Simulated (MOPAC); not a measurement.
# C3H4Se (SMILES C=CC=[Se]) at PM6-DH2 (COSMO dichloromethane)

Wanted: a structure relaxation of C3H4Se. 

The calculation is run with MOPAC 23.2.5.

5 further runs of the same task are left out: 1 that didn't finish, 4 set aside as unsound or not needed.

**1. Starting point**

C3H4Se: 8 atoms, total charge 0, spin state singlet. As SMILES, `C=CC=[Se]`. Geometry: a GFN2-xTB relaxation, a rough one for these elements and not checked as a minimum. This is one conformer, not always the lowest. The run starts from this shape.

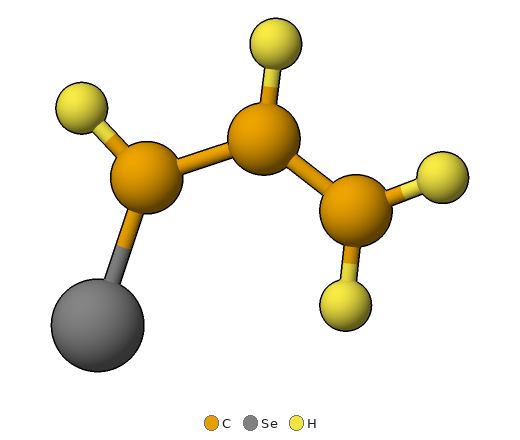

Viewed from a chosen angle; carbon amber, selenium grey, hydrogen yellow.

**2. A structure relaxation at PM6-DH2 (COSMO dichloromethane)**

File mol.xyz:

```xyz
8

C     -0.072940     1.236960     0.097590
C      0.403740     0.019760     0.379030
C     -0.063060    -1.192730    -0.217320
Se    -1.332580    -1.357640    -1.439200
H     -0.864820     1.365400    -0.622540
H      0.309620     2.123180     0.572080
H      1.198720    -0.091750     1.106560
H      0.421320    -2.103170     0.123790
```

File job.py:

```python
from ase.calculators.mopac import MOPAC
from ase.optimize import BFGS
from ase.io import read

mol = read("mol.xyz")
calc = MOPAC(label="job", method="PM6-DH2", task="1SCF GRADIENTS EPS=8.93 AUX(PRECISION=6) THREADS=1")
mol.calc = calc
opt = BFGS(mol, trajectory="opt.traj")
done = opt.run(fmax=0.05, steps=80)
print("converged:", done)
e = mol.get_potential_energy()
print("E =", round(e, 6), "eV")
print("forces (eV/A):")
for sym, f in zip(mol.get_chemical_symbols(), mol.get_forces()):
    print(f"{sym:2s} {f[0]:10.5f} {f[1]:10.5f} {f[2]:10.5f}")
print("dipole (e A):", mol.get_dipole_moment().round(4))
print("final positions (A):")
for atom in mol:
    print(f"{atom.symbol:2s} {atom.x:11.6f} {atom.y:11.6f} {atom.z:11.6f}")
```

Command:

```sh
export ASE_MOPAC_COMMAND="mopac PREFIX.mop > /dev/null 2>&1"
python job.py
```

What it wrote:

```text
Step          Energy          fmax
BFGS:    0         2.163128        0.681113
BFGS:    1         2.145707        0.433284
BFGS:    2         2.131728        0.289985
BFGS:    3         2.128008        0.249485
BFGS:    4         2.125339        0.207491
BFGS:    5         2.120463        0.213279
BFGS:    6         2.118835        0.149294
BFGS:    7         2.117706        0.122292
BFGS:    8         2.116804        0.121002
BFGS:    9         2.115401        0.162521
BFGS:   10         2.114784        0.149568
BFGS:   11         2.114054        0.084986
BFGS:   12         2.113660        0.061708
BFGS:   13         2.112638        0.098737
BFGS:   14         2.112399        0.084892
BFGS:   15         2.112208        0.035165
converged: True
E = 2.112208 eV
forces (eV/A):
C    -0.00867    0.01021   -0.00629
C     0.00674   -0.00827    0.00416
C    -0.02303    0.01835   -0.01922
Se    0.02350   -0.00334    0.02001
H     0.00595    0.00119    0.00641
H    -0.00564   -0.00569   -0.00655
H    -0.00054    0.00016   -0.00161
H     0.00169   -0.01261    0.00309
dipole (e A): [0.4972 0.4145 0.5274]
final positions (A):
C    -0.077003    1.244029    0.094606
C     0.384178    0.010861    0.359466
C    -0.076345   -1.219108   -0.232645
Se   -1.337046   -1.424226   -1.454852
H    -0.869175    1.474641   -0.611472
H     0.322563    2.128630    0.584906
H     1.193995   -0.108426    1.098348
H     0.458832   -2.106392    0.161633
```

The calculator wrote job.mop:

```
PM6-DH2 1SCF GRADIENTS EPS=8.93 AUX(PRECISION=6) THREADS=1 DISP RELSCF=0.0001 
Title: ASE calculation

 C  -0.07700278330119377 1 1.2440291823015428 1 0.09460581848576163 1
 C  0.38417789846750733 1 0.010860766781518382 1 0.3594657256374716 1
 C  -0.07634505058490053 1 -1.2191076793305538 1 -0.23264463565841167 1
 Se -1.3370456588135704 1 -1.4242255884806418 1 -1.4548520272656038 1
 H  -0.8691748345196616 1 1.474641083393252 1 -0.6114716384247051 1
 H  0.32256332979156094 1 2.128629531829721 1 0.5849055472233143 1
 H  1.1939954382567783 1 -0.10842579001769098 1 1.0983477556509154 1
 H  0.45883167533644686 1 -2.1063916350063634 1 0.1616334744670672 1
```

Run time: 2.3 s. Hardware: 1 thread of AMD EPYC 7R43 (Zen 3), shared host.

Steps, from the record of the run:

```
step  energy from the first frame kept (eV)  largest force (eV/Å)
   0                                 0.0000                0.6811
   1                                -0.0174                0.4333
   2                                -0.0314                0.2900
   3                                -0.0351                0.2495
   4                                -0.0378                0.2075
   5                                -0.0427                0.2133
   6                                -0.0443                0.1493
   7                                -0.0454                0.1223
   8                                -0.0463                0.1210
   9                                -0.0477                0.1625
  10                                -0.0483                0.1496
  11                                -0.0491                0.0850
  12                                -0.0495                0.0617
  13                                -0.0505                0.0987
  14                                -0.0507                0.0849
  15                                -0.0509                0.0352
```

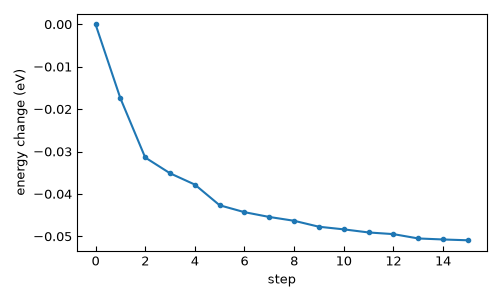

Energy along the run.

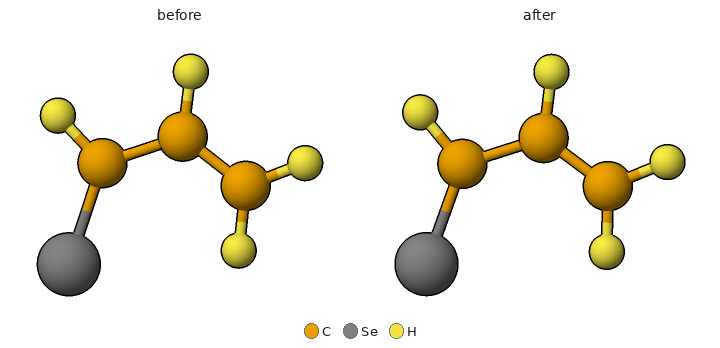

Before and after, at one scale.

After the run. Bond lengths: C1–C2 1.343 Å, C2–C3 1.441 Å, C3–Se4 1.768 Å, C1–H5 1.086 Å, C1–H6 1.087 Å, C2–H7 1.103 Å, C3–H8 1.109 Å. Angles: C1–C2–C3 126.4°, C2–C3–Se4 127.7°, C1–C2–H7 118.9°, C3–C2–H7 114.7°, C2–C1–H5 125.0°, C2–C1–H6 122.1°, C2–C3–H8 112.5°, Se4–C3–H8 119.8°, H5–C1–H6 112.9°.

**3. Outcome**

At PM6-DH2 (COSMO dichloromethane):

```
               quantity          value
total energy at the end   -20.63009 Eh
          dipole moment         4.01 D
            HOMO energy       -8.70 eV
            LUMO energy       -1.97 eV
          HOMO–LUMO gap        6.73 eV
      dispersion energy   -0.49 kJ/mol
      heat of formation  48.7 kcal/mol
```

In words: At the final geometry: Bond lengths: C1–C2 1.343 Å, C2–C3 1.441 Å, C3–Se4 1.768 Å, C1–H5 1.086 Å, C1–H6 1.087 Å, C2–H7 1.103 Å, C3–H8 1.109 Å. Angles: C1–C2–C3 126.4°, C2–C3–Se4 127.7°, C1–C2–H7 118.9°, C3–C2–H7 114.7°, C2–C1–H5 125.0°, C2–C1–H6 122.1°, C2–C3–H8 112.5°, Se4–C3–H8 119.8°, H5–C1–H6 112.9°. The optimisation took 15 steps and changed the energy by -0.051 eV.
